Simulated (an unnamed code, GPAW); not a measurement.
# Ballistic transport through tolane-4,4'-dithiol between two Pt chains, from relaxation to T(E), part 2 of 4

Aim: the conductance of tolane-4,4'-dithiol between two Pt chains after relaxation, and whether geometry, basis or functional moves it most.

GPAW 26.7.0 and the unnamed code; unnamed-code plane waves; relaxation of the junction with the lead ends held; PAW set soft_1 (the session's first sound run).

So far: The starting structure; Relaxation.

## (2) Relaxation (continued)

Step by step (22 of 39):

```csv
step,energy less that of the first step (eV),largest force component (eV/Å)
1,0.0000,10.2433
3,-1.7723,0.7786
5,-2.1100,0.2617
6,-2.2526,0.2245
8,-2.4722,0.1648
10,-2.5676,0.1906
12,-2.5991,0.0772
14,-2.6167,0.1302
15,-2.6229,0.0955
17,-2.6331,0.1187
19,-2.6489,0.1156
21,-2.6705,0.1475
23,-2.7049,0.1445
25,-2.7329,0.1334
26,-2.7450,0.0497
28,-2.7556,0.0827
30,-2.7618,0.0826
32,-2.7672,0.0845
34,-2.7707,0.0438
35,-2.7728,0.0353
37,-2.7754,0.0426
39,-2.7760,0.0169
```

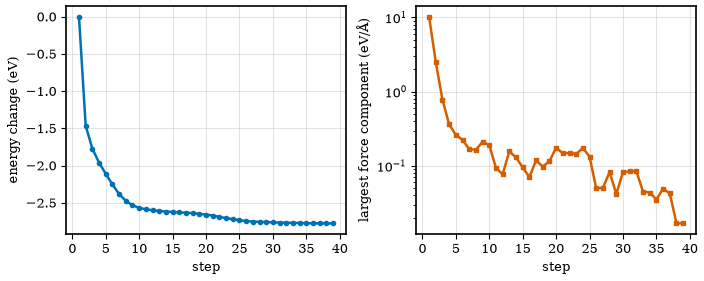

Energy and largest force along the relaxation.

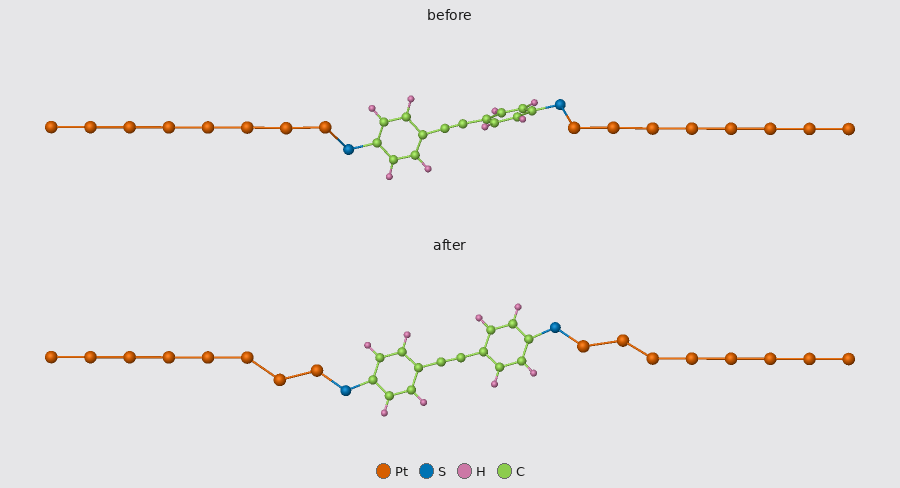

The structure before and after the relaxation, drawn at the same scale.

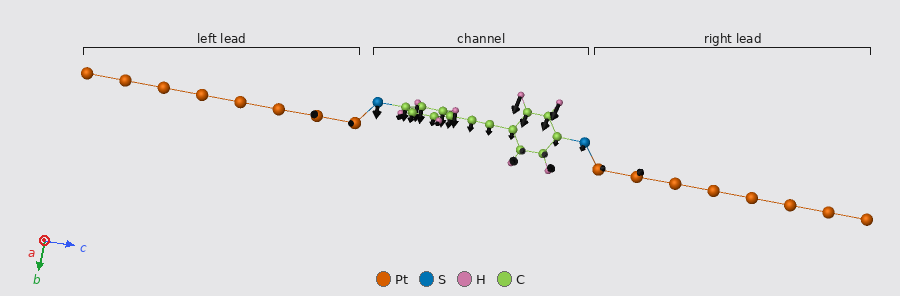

Displacements in the relaxation, scaled; the longest in the cell stands for 2.93 Å.

The atoms that moved most (Å):

```csv
atom,dx,dy,dz,length
H23,1.427,2.510,-0.511,2.932
H29,1.572,2.363,-0.554,2.892
H13,-0.350,2.368,0.135,2.398
H19,-0.188,2.128,0.128,2.140
C14,-0.346,1.949,0.114,1.983
C25,0.796,1.782,-0.316,1.977
C27,0.904,1.716,-0.294,1.962
S9,-0.648,1.808,0.167,1.928
```

The relaxed structure:

```cif
data_structure
_symmetry_space_group_name_H-M 'P 1'
_symmetry_Int_Tables_number 1
_cell_length_a 12.4480
_cell_length_b 13.6930
_cell_length_c 51.2246
_cell_angle_alpha 90.000
_cell_angle_beta 90.000
_cell_angle_gamma 90.000
_cell_volume 8731.25
loop_
_atom_site_label
_atom_site_type_symbol
_atom_site_fract_x
_atom_site_fract_y
_atom_site_fract_z
_atom_site_occupancy
Pt1 Pt 0.50000 0.50000 0.02343 1
Pt2 Pt 0.50000 0.50000 0.07028 1
Pt3 Pt 0.50000 0.50000 0.11713 1
Pt4 Pt 0.50000 0.50000 0.16398 1
Pt5 Pt 0.50000 0.50000 0.21084 1
Pt6 Pt 0.50000 0.50000 0.25769 1
Pt7 Pt 0.39196 0.48718 0.29599 1
Pt8 Pt 0.43796 0.50815 0.34145 1
S9 S 0.34126 0.52011 0.37650 1
H10 H 0.56036 0.46709 0.39994 1
C11 C 0.39341 0.50122 0.40796 1
C12 C 0.50019 0.47802 0.41512 1
H13 H 0.23397 0.53143 0.42303 1
C14 C 0.31677 0.51413 0.42821 1
C15 C 0.52868 0.46928 0.44120 1
H16 H 0.61136 0.45150 0.44633 1
C17 C 0.34540 0.50602 0.45419 1
C18 C 0.45256 0.48356 0.46159 1
H19 H 0.28516 0.51690 0.46934 1
C20 C 0.48058 0.47625 0.48823 1
C21 C 0.50136 0.47142 0.51170 1
C22 C 0.52988 0.46554 0.53834 1
H23 H 0.69329 0.41879 0.53054 1
H24 H 0.37467 0.50963 0.55366 1
C25 C 0.63527 0.43689 0.54571 1
C26 C 0.45621 0.48783 0.55875 1
C27 C 0.66486 0.43153 0.57167 1
C28 C 0.48603 0.48307 0.58482 1
H29 H 0.74623 0.40925 0.57683 1
H30 H 0.42799 0.50104 0.60001 1
C31 C 0.59152 0.45530 0.59194 1
S32 S 0.64789 0.44950 0.62334 1
Pt33 Pt 0.55772 0.48215 0.65848 1
Pt34 Pt 0.58584 0.44085 0.70381 1
Pt35 Pt 0.50000 0.50000 0.74231 1
Pt36 Pt 0.50000 0.50000 0.78916 1
Pt37 Pt 0.50000 0.50000 0.83602 1
Pt38 Pt 0.50000 0.50000 0.88287 1
Pt39 Pt 0.50000 0.50000 0.92972 1
Pt40 Pt 0.50000 0.50000 0.97657 1
```

Numbers from this step:

| Item | Value |
| --- | --- |
| free energy | -205797.0944 eV |
| smearing term TS | 1.093 eV |
| symmetry operations | 1 |

The relaxation lowered the energy of the cell by 2.78 eV.

## (3) Plane-wave reference (PBE)

A plane-wave run comes first: its basis does not favour the atoms, so it serves as the reference for the orbital bases.

This step: unnamed-code plane waves; Landauer transmission by layers, zero bias; PAW set soft_1 (unnamed code).

input.yaml reads:

```yaml
crystal:
  lattice:
    - [12.4480327154, 0.0, 0.0]
    - [0.0, 13.6929575006, 0.0]
    - [0.0, 0.0, 51.2245627653]
  atoms:
    - { symbol: Pt, position: [0.5, 0.5, 0.0234262614] }
    - { symbol: Pt, position: [0.5, 0.5, 0.0702787843] }
    - { symbol: Pt, position: [0.5, 0.5, 0.1171313072] }
    - { symbol: Pt, position: [0.5, 0.5, 0.1639838301] }
    - { symbol: Pt, position: [0.5, 0.5, 0.210836353] }
    - { symbol: Pt, position: [0.5, 0.5, 0.2576888759] }
    - { symbol: Pt, position: [0.3919636948, 0.4871827425, 0.2959884271] }
    - { symbol: Pt, position: [0.4379632644, 0.5081503742, 0.341445696] }
    - { symbol: S, position: [0.3412579024, 0.5201086162, 0.3764982683] }
    - { symbol: H, position: [0.5603614109, 0.4670915729, 0.3999445092] }
    - { symbol: C, position: [0.3934112138, 0.5012228084, 0.4079589038] }
    - { symbol: C, position: [0.5001892383, 0.4780164233, 0.4151223756] }
    - { symbol: H, position: [0.2339668141, 0.5314299229, 0.4230259797] }
    - { symbol: C, position: [0.3167712753, 0.5141310308, 0.4282112951] }
    - { symbol: C, position: [0.5286824516, 0.4692800898, 0.4411953322] }
    - { symbol: H, position: [0.6113575102, 0.4515020318, 0.4463253309] }
    - { symbol: C, position: [0.3453957968, 0.5060244567, 0.454185769] }
    - { symbol: C, position: [0.4525629016, 0.4835564038, 0.4615885622] }
    - { symbol: H, position: [0.2851622135, 0.5169018483, 0.4693402832] }
    - { symbol: C, position: [0.4805759959, 0.4762480448, 0.4882280156] }
    - { symbol: C, position: [0.5013601177, 0.4714215578, 0.5117041099] }
    - { symbol: C, position: [0.5298773161, 0.4655407668, 0.5383406378] }
    - { symbol: H, position: [0.6932941288, 0.418788619, 0.530539052] }
    - { symbol: H, position: [0.3746671609, 0.5096329217, 0.5536565541] }
    - { symbol: C, position: [0.6352716134, 0.4368878886, 0.5457088198] }
    - { symbol: C, position: [0.4562056429, 0.4878291495, 0.5587536127] }
    - { symbol: C, position: [0.6648599611, 0.4315343111, 0.5716703109] }
    - { symbol: C, position: [0.4860317708, 0.483072287, 0.5848170803] }
    - { symbol: H, position: [0.7462321114, 0.4092515202, 0.5768298522] }
    - { symbol: H, position: [0.427994297, 0.5010350894, 0.6000085535] }
    - { symbol: C, position: [0.5915164906, 0.4553015489, 0.5919430515] }
    - { symbol: S, position: [0.6478911733, 0.4494951613, 0.6233446764] }
    - { symbol: Pt, position: [0.5577249839, 0.4821491854, 0.6584800171] }
    - { symbol: Pt, position: [0.5858448471, 0.4408507111, 0.7038089644] }
    - { symbol: Pt, position: [0.5, 0.5, 0.7423111241] }
    - { symbol: Pt, position: [0.5, 0.5, 0.789163647] }
    - { symbol: Pt, position: [0.5, 0.5, 0.8360161699] }
    - { symbol: Pt, position: [0.5, 0.5, 0.8828686928] }
    - { symbol: Pt, position: [0.5, 0.5, 0.9297212157] }
    - { symbol: Pt, position: [0.5, 0.5, 0.9765737386] }
kpoints:
  mp_grid: { grid: [1, 1, 2] }
hamiltonian:
  xc: pbe
  pseudopotentials: { kind: paw, paw: { folder: soft_1 } }
scf:
  occupations: { method: fermi_dirac, width: 0.1 }
output:
  transmission:
    leads: [[0, 1]]
    e_range: [-2, 2]
    de: 0.025
    kmesh: [1, 1]
    reduced_basis: true
  write_potential: true
  write_density: true
  volumetric_format: npy
```

On the command line:

```
dft run input.yaml --threads 4 --pin off --max-ram 8192MiB --backend cpu --events-out ev --progress --plain --runs-dir out
```

Numbers of over 12 decimals in the logs are rounded to 6 here.

The program printed:

```text
projector tables: rebuilt, as memory chose (as under --projector-tables rebuilt)
Engine: dft, x86_64-unknown-linux-gnu
Pseudopotentials: kind: paw
Pseudopotential: Pt, paw, valence charge 18, recommended cutoff 420 eV (normal), soft_1/Pt.paw
Pseudopotential: S, paw, valence charge 6, recommended cutoff 420 eV (normal), soft_1/S.paw
Pseudopotential: H, paw, valence charge 1, recommended cutoff 420 eV (normal), soft_1/H.paw
Pseudopotential: C, paw, valence charge 4, recommended cutoff 420 eV (normal), soft_1/C.paw
Functional definition: PBE
  parameter kappa = 0.804
  parameter beta = 0.066725
  exchange = pbe_x(kappa = kappa, mu = beta*pi^2/3)
  correlation = pbe_c(beta = beta)
Crystal: 40 atoms, lattice volume = 8731.246 Å³
Basis set: ecut = 420 eV, 170603 PW (Γ)
Bands: 222, of which v1, the nominal top of the filled ones, is band 182 counted from 1 (181 counted from 0)
Symmetry: 1 space group operations
Space group: P1 (ITA 1), of the structure as read, at distance tolerance 2.1e-4 Å
k-points: 2
Non-local potential: Pt, projectors of the file, l = 0: 3, l = 1: 2, l = 2: 2, l = 3: 1
Non-local potential: S, projectors of the file, l = 0: 2, l = 1: 2, l = 2: 1
Non-local potential: H, projectors of the file, l = 0: 2, l = 1: 1
Non-local potential: C, projectors of the file, l = 0: 2, l = 1: 2, l = 2: 1
PAW form: soft (Blöchl's): semilocal exchange-correlation on the pseudo side does not see the compensation charge
PAW one-centre angular grid: Pt, 590 points (default); XC on 64 Gauss nodes
PAW one-centre angular grid: S, 110 points (default); XC on 64 Gauss nodes
PAW one-centre angular grid: H, 110 points (default); XC on 64 Gauss nodes
PAW one-centre angular grid: C, 110 points (default); XC on 64 Gauss nodes
Initial density: superposition of atomic densities (neutral atoms: chi_scale 0, normalization atom)
Initial wavefunctions: pseudopotential atomic-orbital guess
Functional: x = pbe(κ = 0.804, μ = 0.219515), c = pbe(β = 0.066725)
SCF iter   1: F=—  HF=-205820.148008 eV  |F-HF|=—  |Δ(HF+E_count)|=         —  Δρ=3.00e-2  dr2=2.34e2  ethr=3.10e-3  ⟨swp⟩=8.0  Hψ=1950  notcnv=0  defer=19
preconditioner: auto → LDOS  [metal: Δε(μ)=0.070 eV  Ē_g=6.007 eV  σ=0.100 eV  W_gap=0.17  n_scr=614 (ndim 8)  ℏωp=5.9 eV  f_vac=0.849  D(μ)=37.07/eV (n_scr^D=98)  β→1.0]
SCF iter   2: F=—  HF=-205799.293851 eV  |F-HF|=—  |Δ(HF+E_count)|=    2.09e1  Δρ=1.29e-2  dr2=1.87e1  ethr=3.10e-3  ⟨swp⟩=6.5  Hψ=1539  notcnv=0  defer=20
SCF iter   3: F=—  HF=-205798.517653 eV  |F-HF|=—  |Δ(HF+E_count)|=   7.76e-1  Δρ=7.93e-3  dr2=7.82e0  ethr=3.10e-3  ⟨swp⟩=4.5  Hψ=1165  notcnv=0  defer=23
SCF iter   4: F=—  HF=-205797.219638 eV  |F-HF|=—  |Δ(HF+E_count)|=    1.30e0  Δρ=2.19e-3  dr2=1.11e0  ethr=2.15e-3  ⟨swp⟩=3.0  Hψ=775  notcnv=0  defer=34
[...]
SCF iter   8: F=—  HF=-205797.093223 eV  |F-HF|=—  |Δ(HF+E_count)|=   7.79e-4  Δρ=8.15e-5  dr2=1.11e-3  ethr=2.98e-6  ⟨swp⟩=2.0  Hψ=548  notcnv=0  defer=34
SCF iter   9: F=—  HF=-205797.093375 eV  |F-HF|=—  |Δ(HF+E_count)|=   1.51e-4  Δρ=4.33e-5  dr2=3.52e-4  ethr=3.04e-7  ⟨swp⟩=2.0  Hψ=644  notcnv=0  defer=34
SCF iter  10: F=—  HF=-205797.093472 eV  |F-HF|=—  |Δ(HF+E_count)|=   9.74e-5  Δρ=2.50e-5  dr2=1.17e-4  ethr=9.68e-8  ⟨swp⟩=2.0  Hψ=512  notcnv=0  defer=34
SCF iter  11: F=—  HF=-205797.093494 eV  |F-HF|=—  |Δ(HF+E_count)|=   2.21e-5  Δρ=1.17e-5  dr2=2.37e-5  ethr=3.22e-8  ⟨swp⟩=2.0  Hψ=508  notcnv=0  defer=34
SCF iter  12: F=—  HF=-205797.094053 eV  |F-HF|=—  |Δ(HF+E_count)|=   5.58e-4  Δρ=5.28e-6  dr2=5.17e-6  ethr=6.50e-9  ⟨swp⟩=2.0  Hψ=634  notcnv=0  defer=34
SCF iter  13: F=—  HF=-205797.094065 eV  |F-HF|=—  |Δ(HF+E_count)|=   1.23e-5  Δρ=2.49e-6  dr2=1.22e-6  ethr=1.42e-9  ⟨swp⟩=2.0  Hψ=651  notcnv=0  defer=34
SCF iter  14: F=—  HF=-205797.094068 eV  |F-HF|=—  |Δ(HF+E_count)|=   3.19e-6  Δρ=1.07e-6  dr2=2.49e-7  ethr=3.34e-10  ⟨swp⟩=2.0  Hψ=521  notcnv=0  defer=34
SCF iter  15: F=-205797.094069 eV  HF=-205797.094069 eV  |F-HF|=1.53e-7  |Δ(HF+E_count)|=   8.42e-7  Δρ=4.29e-7  dr2=3.42e-8  ethr=2.75e-11  ⟨swp⟩=21.5  Hψ=1930  notcnv=0
SCF 1 converged in 15 iterations: F = -205797.094069 eV  dr2 = 3.42e-8
[...]
WARN: The input density's exchange-correlation potential varies sharply where the density is thin. Do not read a vacuum level from v_tot or v_xc, or from such a field of the output density. On a cell that repeats whose density bears no net charge and no dipole along the vacuum's axis use v_es (v_loc + v_h of the components); under efield.dipole_correction with no amplitude use v_es + v_field, which holds any external [...]
SCF converged after 15 iterations
the last check of whether an eigenvalue changes by more than its tolerance under the output density was not made (no_room)
Free energy (F): -205797.094069 eV
Harris-Foulkes:  -205797.094069 eV  (|F-HF|=1.53e-7)
Internal energy: -205796.001002 eV  (E = F + TS)
E sigma→0 (E₀):  -205796.547536 eV
Entropy (-TS):   -1.093067 eV (-27.327 meV/atom)
Fermi energy:    -4.664506 eV
--- Per-component energies (eV) ---
  E_band       = -10653.115119
  E_kinetic    = 11071.838373
  E_local      = -134890.264814  (includes V_loc(G=0)·N_el)
  E_nonlocal   = 3687.689694
  E_hartree    = 60031.786662
  E_xc         = -4567.504503
  E_vxc        = -5326.963903  (∫ρ·V_xc dr)
  E_paw        = -154384.058218  (= ΣΔE_a)
  E_vpaw       = -5259.005587  (= ΣTr[D̂ρ^β])
  E_aug_tail   = 0.009295  (compensation charges beyond the density's cutoff)
  E_ewald      = 13254.502509
  E_smearing   = -1.093067  (= −TS)
  E_closure    = 0.000000  (closes the sum)
  Σ components = -205797.094069   (vs F -205797.094069, Δ=0.00e0)
--- Band table (eV) ---
  k-point 0: bands = [... 178 lower, -4.8527, -4.8360, -4.7625, -4.7389, -4.6102, -4.5426, -4.5122, -4.4875, ... 36 higher]
  k-point 1: bands = [... 178 lower, -4.8535, -4.8074, -4.7698, -4.7227, -4.6676, -4.5367, -4.5330, -4.4266, ... 36 higher]
Error: transmission: the layers need 7.84 GiB and 6.68 GiB are left: raise the memory limit; a lower cutoff, a narrower range of energies or a smaller cross-section takes less, and so, most of all in a narrow cell, do fewer energies or wavevectors
```

Run time: 3.9 min. Hardware: 4 threads of Intel Xeon Platinum 8375C at 2.90GHz (Ice Lake), shared host; peak memory 7.4 GiB.

The run ended with an error after its SCF cycle had converged; no result of it is taken.

The program's message: “Error: transmission: the layers need 7.84 GiB and 6.68 GiB are left: raise the memory limit; a lower cutoff, a narrower range of energies or a smaller cross-section takes less, and so, most of all in …”

(Part 2 of 4 ends here.)

[Logs are printed without paths, hosts, clocks, repeated set-up lines and the standing remarks that a program may print on its own settings, such as how far it seeks lower states.]

[Hosts, paths, dates, database ids (printed as entryN), source tags and the programs' standing remarks are cut or masked in the printed files.]
